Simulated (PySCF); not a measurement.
**C$_{5}$H$_{11}$Al: NMR shielding calculation**

C$_{5}$H$_{11}$Al, computed with GIAO PBE0/pcSseg-1 NMR shielding, non-relativistic, gas phase (PySCF 2.14.0).

The geometry comes from this level: PBE0-D3(BJ)/def2-SVP. It belongs to a series of runs on one base structure; here: constitutional isomer. Figures and captions count atoms from 1; the log counts them from 0 in places.

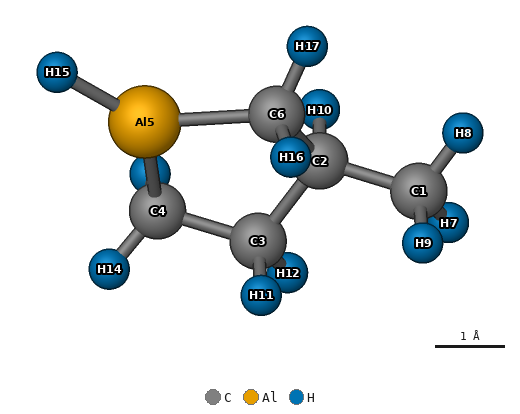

*The structure as given in the input (ball-and-stick view, seen at a tilt; atoms are numbered from 1 in the order of the input). Sticks mark near contacts.*

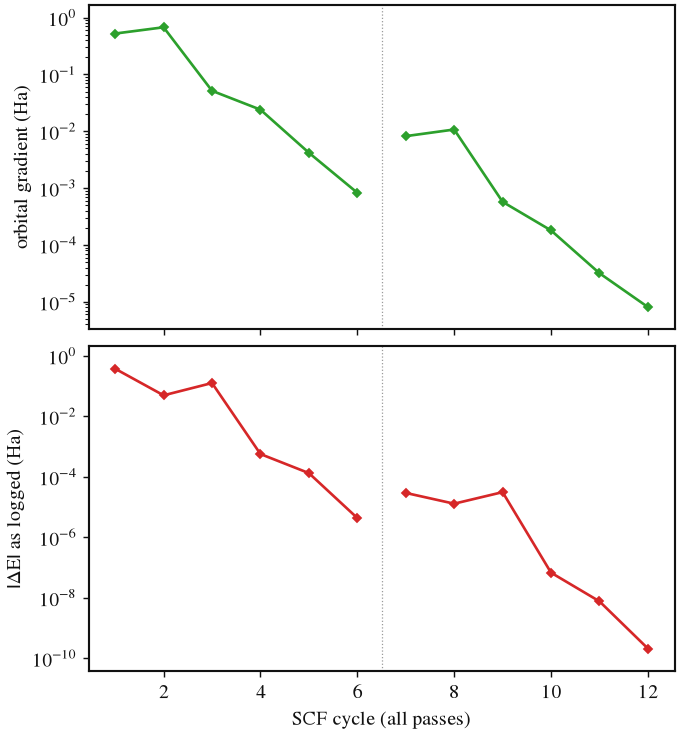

*Convergence of the self-consistent field: orbital gradient and size of the energy change against the SCF cycle. The dotted line marks the change from a coarse to the final integration grid.*

The first 6 cycles use a coarse grid, the final grid takes over at cycle 7, and the field converges after 12 cycles in all.

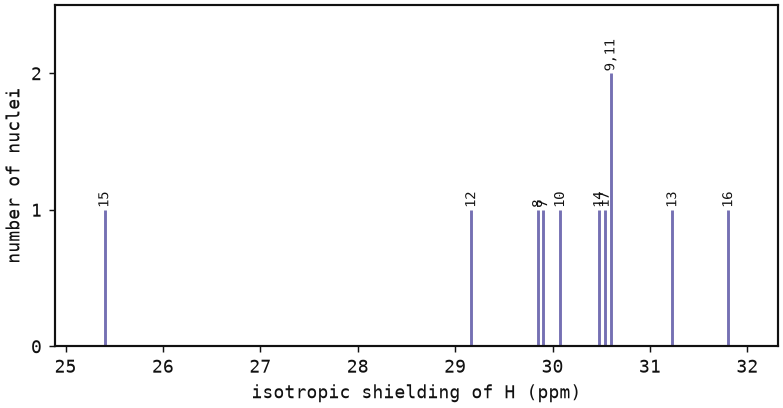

*Isotropic shieldings of the hydrogen nuclei in this fixed geometry, labelled by atom number; shielding grows to the right, so chemical shift grows to the left.*

The least shielded is H15 (25.4 ppm), the most shielded H16 (31.8 ppm).

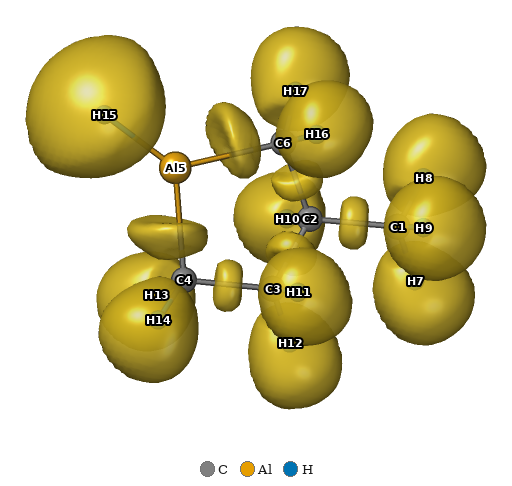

*Isosurface of the ELF at 0.8 (yellow), seen at a tilt. Only the valence region is drawn (cores and ρ < 0.01 e/Å³ removed).*



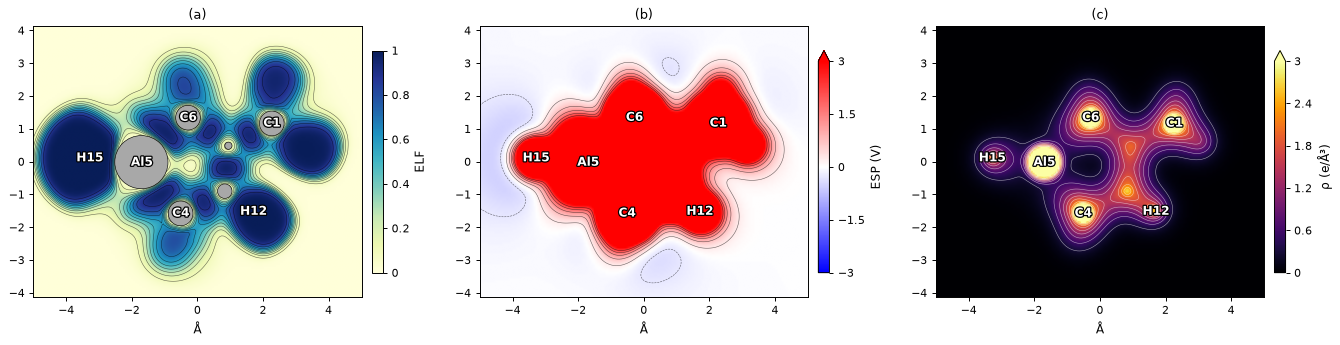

*(a) ELF; (b) electrostatic potential; (c) total electron density on the plane of atoms C6, Al5 and H15. Grey discs, where drawn, cover atomic cores.*

Atoms in the plane: C, Al and H. Al–H (1.59 Å): ρ at the midpoint is about 0.53 e/Å³; the ELF climbs to about 1 towards the hydrogen, as it does in any bond to H.

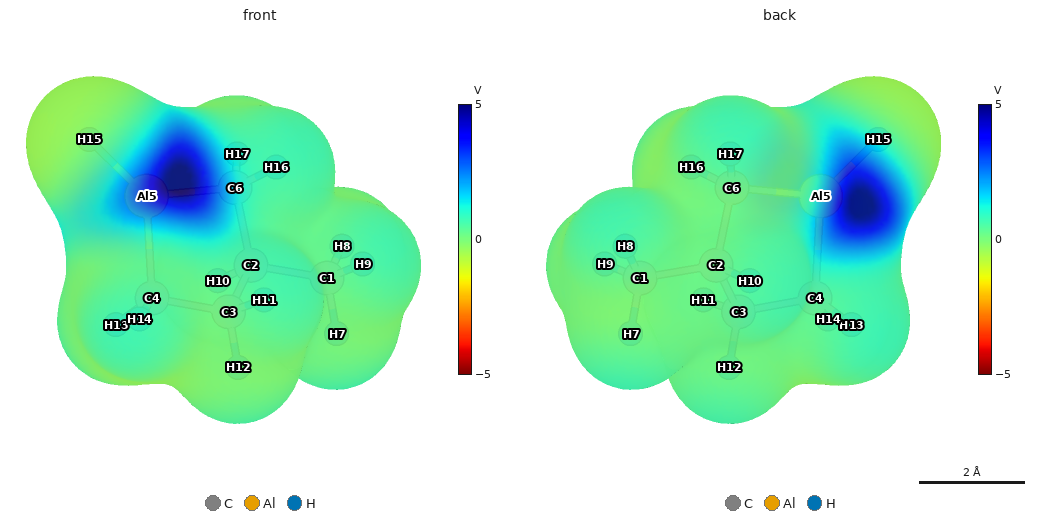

*The molecular electrostatic potential painted on the density surface at 0.004 e/bohr³, seen at a tilt and from behind; the colour scale runs from red (negative) to blue (positive).*

These pictures come from the run below.

## Input
```
{"job": {"kind": "nmr", "xc": "PBE0", "basis": "pcSseg-1"}, "charge": 0, "multiplicity": 1}
C     -2.042524    -0.255052    -0.422707
C     -0.530379    -0.125843    -0.542292
C      0.005893     1.082274     0.250804
C      1.537101     1.199615     0.148047
Al     2.041295    -0.702337     0.154326
C      0.226356    -1.404594    -0.121247
H     -2.558178     0.660266    -0.756564
H     -2.421083    -1.095970    -1.023798
H     -2.332487    -0.438942     0.625597
H     -0.292196     0.066438    -1.607914
H     -0.282789     0.943854     1.310749
H     -0.508427     2.001543    -0.081674
H      1.820521     1.643770    -0.826565
H      1.968908     1.862693     0.913758
H      3.449386    -1.429494     0.317621
H     -0.172386    -1.758932     0.852058
H      0.075610    -2.237697    -0.825986
```

The first line tells a small driver script what to run in PySCF; the rest is the geometry in Å.

Launch command:
```bash
OMP_NUM_THREADS=1 python <driver script> task.json out
```

## What the program printed
```
coarse grid: 13880 points
cycle   1  E = -439.0664699375  dE =  3.750e-01  |g| = 5.247e-01  |ddm| = 3.538e+00
cycle   2  E = -439.0169527454  dE =  4.952e-02  |g| = 6.763e-01  |ddm| = 1.120e+00
cycle   3  E = -439.1433726467  dE = -1.264e-01  |g| = 5.158e-02  |ddm| = 6.992e-01
cycle   4  E = -439.1439395079  dE = -5.669e-04  |g| = 2.403e-02  |ddm| = 7.476e-02
cycle   5  E = -439.1440722250  dE = -1.327e-04  |g| = 4.195e-03  |ddm| = 2.114e-02
cycle   6  E = -439.1440765696  dE = -4.345e-06  |g| = 8.289e-04  |ddm| = 4.569e-03
final grid: 127024 points
cycle   7  E = -439.1810330201  dE = -2.936e-05  |g| = 8.214e-03  |ddm| = 2.754e-02
cycle   8  E = -439.1810200953  dE =  1.292e-05  |g| = 1.075e-02  |ddm| = 1.734e-02
cycle   9  E = -439.1810512468  dE = -3.115e-05  |g| = 5.741e-04  |ddm| = 1.014e-02
cycle  10  E = -439.1810513145  dE = -6.768e-08  |g| = 1.803e-04  |ddm| = 6.394e-04
cycle  11  E = -439.1810513221  dE = -7.621e-09  |g| = 3.183e-05  |ddm| = 1.595e-04
cycle  12  E = -439.1810513223  dE = -2.102e-10  |g| = 8.079e-06  |ddm| = 3.802e-05
converged SCF energy = -439.1810513223

GIAO shielding tensors (ppm)
atom      isotropic    diamagn.    paramagn.     s11        s22        s33       span
  0 C      156.801     245.068     -88.267    139.759    145.755    184.889     45.129
  1 C      145.942     247.787    -101.845    136.472    142.572    158.782     22.310
  2 C      145.626     248.540    -102.914    127.531    142.992    166.356     38.825
  3 C      169.857     249.380     -79.523    156.977    167.703    184.891     27.914
  4 Al     238.335     795.375    -557.040    183.135    213.090    318.779    135.644
  5 C      162.282     249.628     -87.346    150.846    153.496    182.504     31.658
  6 H       29.905      29.230       0.675     25.294     27.544     36.876     11.582
  7 H       29.853      29.009       0.844     25.500     27.621     36.440     10.940
  8 H       30.592      29.825       0.767     27.549     28.438     35.790      8.241
  9 H       30.079      32.772      -2.694     27.008     28.136     35.092      8.085
 10 H       30.600      32.239      -1.640     26.084     30.455     35.260      9.176
 11 H       29.166      31.569      -2.403     23.687     29.083     34.728     11.041
 12 H       31.231      29.822       1.409     26.312     28.859     38.521     12.209
 13 H       30.480      29.176       1.304     25.595     28.251     37.593     11.999
 14 H       25.400      27.869      -2.469     22.688     23.230     30.283      7.595
 15 H       31.805      30.904       0.900     27.784     29.727     37.903     10.119
 16 H       30.538      30.465       0.073     26.304     28.519     36.790     10.486
```

## Summary

```json
{"quantity": "outcome", "value": "converged"}
{"quantity": "total energy", "value": "−439.181051 hartree"}
{"quantity": "HOMO", "value": "−7.04 eV"}
{"quantity": "LUMO", "value": "−1.02 eV"}
{"quantity": "dipole moment", "value": "0.08 D"}
{"quantity": "isotropic shielding, C", "value": "145.6 to 169.9 ppm"}
{"quantity": "isotropic shielding, Al", "value": "238.3 ppm"}
{"quantity": "isotropic shielding, H", "value": "25.4 to 31.8 ppm"}
{"quantity": "hardware", "value": "1 CPU thread, shared host"}
{"quantity": "wall time", "value": "99 s"}
{"quantity": "peak memory", "value": "0.77 GiB"}
```

Hardware: one thread of Intel Xeon at 2.5 GHz. The machine was shared with other jobs.
